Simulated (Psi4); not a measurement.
## Single-point calculation, with input and output: BBrCl2 (charge +1)

System: BBrCl2, charge +1, multiplicity 2.
Method: HF/3-21G, UHF (Psi4 1.11).

The run did not end well. The geometry is that of the parent species in another charge or spin state. The geometry comes from this level: PBE0-D4/def2-TZVP.

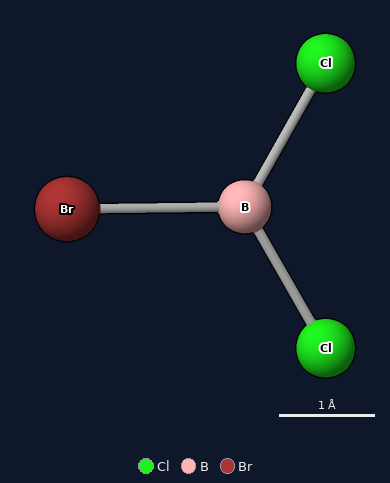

Fig. 1: The structure (ball-and-stick view, seen at a tilt). Bond lengths as drawn: B–Br 1.90 Å and B–Cl 1.73 Å.

### Input file (calc.dat)
```
memory 1600 MB

molecule {
  1 2
  Cl     0.582100     0.666000     1.510800
  B      0.037200    -0.038100     0.022100
  Cl     0.444300    -1.679200    -0.365600
  Br    -1.008100     0.991100    -1.187600
  symmetry c1
  no_reorient
  no_com
}

set {
  basis 3-21G
  reference uhf
  puream true
  e_convergence 1e-09
  d_convergence 1e-06
  scf_type pk
  maxiter 100
  soscf true
  soscf_start_convergence 0.001
}

energy("scf")
```

Hardware: 1 thread of AMD EPYC (Zen 3), 64 GiB of memory available, shared host.

Launch command:
```bash
psi4 calc.dat calc.out -n 1
```

### Log
```
Psi4 1.11 release

   => Loading Basis Set <=

    Name: 3-21G
    Role: ORBITAL
    Keyword: BASIS

         ---------------------------------------------------------
                                   SCF
                              UHF Reference
                        1 Threads,   1525 MiB Core
         ---------------------------------------------------------

  ==> Geometry <==

    Molecular point group: c1
    Full point group: C1

    Geometry (in Angstrom), charge = 1, multiplicity = 2:

       Center              X                  Y                   Z               Mass
    ------------   -----------------  -----------------  -----------------  -----------------
         CL           0.582100000000     0.666000000000     1.510800000000    34.968852682000
         B            0.037200000000    -0.038100000000     0.022100000000    11.009305360000
         CL           0.444300000000    -1.679200000000    -0.365600000000    34.968852682000
         BR          -1.008100000000     0.991100000000    -1.187600000000    78.918337600000

  Running in c1 symmetry.

  Rotational constants: A =      0.10663  B =      0.05134  C =      0.03466 [cm^-1]
  Rotational constants: A =   3196.72396  B =   1539.19905  C =   1039.00188 [MHz]
  Nuclear repulsion =  351.409229119585689

  Charge       = 1
  Multiplicity = 2
  Electrons    = 73
  Nalpha       = 37
  Nbeta        = 36

  ==> Algorithm <==

  SCF Algorithm Type is PK.
  DIIS enabled.
  MOM disabled.
  Fractional occupation disabled.
  Guess Type is SAD.
  Energy threshold   = 1.00e-09
  Density threshold  = 1.00e-06
  Integral threshold = 1.00e-12

  ==> Primary Basis <==

  Basis Set: 3-21G
    Blend: 3-21G
    Number of shells: 29
    Number of basis functions: 57
    Number of Cartesian functions: 58
    Spherical Harmonics?: true
    Max angular momentum: 2

  ==> Integral Setup <==

  Using in-core PK algorithm.
   Calculation information:
      Number of atoms:                   4
      Number of AO shells:              29
      Number of primitives:             63
      Number of atomic orbitals:        58
      Number of basis functions:        57

      Integral cutoff                 1.00e-12
      Number of threads:                 1

  Performing in-core PK
  Using 2734062 doubles for integral storage.
  We computed 72230 shell quartets total.
  Whereas there are 94830 unique shell quartets.

  ==> DiskJK: Disk-Based J/K Matrices <==

    J tasked:                  Yes
    K tasked:                  Yes
    wK tasked:                  No
    Memory [MiB]:             1144
    Schwarz Cutoff:          1E-12

  Minimum eigenvalue in the overlap matrix is 1.6929412163E-02.
  Reciprocal condition number of the overlap matrix is 4.7359713266E-03.
    Using symmetric orthogonalization.

  ==> Pre-Iterations <==

  SCF Guess: Superposition of Atomic Densities via on-the-fly atomic UHF (no occupation information).

   -------------------------
    Irrep   Nso     Nmo
   -------------------------
     A         57      57
   -------------------------
    Total      57      57
   -------------------------

  ==> Iterations <==

                        Total Energy        Delta E     RMS |[F,P]|

   @UHF iter SAD: -3497.77801750866365   -3.49778e+03   0.00000e+00
   @UHF iter   1: -3498.71467738163983   -9.36660e-01   7.90433e-03 DIIS/ADIIS
   @UHF iter   2: -3498.80265189999409   -8.79745e-02   4.53081e-03 DIIS/ADIIS
   @UHF iter   3: -3498.84817238331743   -4.55205e-02   6.11637e-04 DIIS/ADIIS
   @UHF iter   4: -3498.85431455978187   -6.14218e-03   6.83650e-04 SOSCF, nmicro=5
   @UHF iter   5: -3498.83125228447716    2.30623e-02   1.04535e-03 SOSCF, nmicro=5
   @UHF iter   6: -3498.83699800370368   -5.74572e-03   1.29481e-04 DIIS/ADIIS
   @UHF iter   7: -3498.83654926203963    4.48742e-04   2.21382e-04 SOSCF, nmicro=5
   @UHF iter   8: -3498.83856576007247   -2.01650e-03   2.07154e-04 SOSCF, nmicro=5
   @UHF iter   9: -3498.83584261633086    2.72314e-03   2.98257e-04 SOSCF, nmicro=5
[... 81 lines of further cycles ...]
   @UHF iter  91: -3498.83127448488176    6.70461e-03   7.50874e-04 SOSCF, nmicro=5
   @UHF iter  92: -3498.83351474270239   -2.24026e-03   2.00669e-03 SOSCF, nmicro=5
   @UHF iter  93: -3498.85079797547496   -1.72832e-02   2.65156e-04 DIIS/ADIIS
   @UHF iter  94: -3498.83848965533161    1.23083e-02   1.65279e-04 SOSCF, nmicro=5
   @UHF iter  95: -3498.83670089833777    1.78876e-03   3.23791e-04 SOSCF, nmicro=5
   @UHF iter  96: -3498.83542444133946    1.27646e-03   5.47489e-04 SOSCF, nmicro=5
   @UHF iter  97: -3498.83066844975428    4.75599e-03   1.02811e-03 SOSCF, nmicro=5
   @UHF iter  98: -3495.92494976358103    2.90572e+00   2.76441e-02 DIIS/ADIIS
   @UHF iter  99: -3498.84050235602353   -2.91555e+00   5.27408e-04 DIIS/ADIIS
   @UHF iter 100: -3498.83839108073016    2.11128e-03   1.70757e-04 SOSCF, nmicro=5

PsiException: Could not converge SCF iterations in 100 iterations.

  Failed to converge.

psi4.driver.p4util.exceptions.SCFConvergenceError: Could not converge SCF iterations in 100 iterations.

Printing out the relevant lines from the Psithon --> Python processed input file:
    core.set_global_option("D_CONVERGENCE", 1e-06)
    core.set_global_option("SCF_TYPE", "pk")
    core.set_global_option("MAXITER", 100)
    core.set_global_option("SOSCF", "true")
    core.set_global_option("SOSCF_START_CONVERGENCE", 0.001)
--> energy("scf")

!-------------------------------------------------------!
!                                                       !
!  Could not converge SCF iterations in 100 iterations. !
!                                                       !
!-------------------------------------------------------!

    Psi4 run time: 0:00:15.78
```

### Outcome

```csv
quantity,value
outcome,not converged
wall time,17 s
peak memory,0.21 GiB
```

The run did not converge: “Could not converge SCF iterations in 100 iterations.” Its last values are not results.
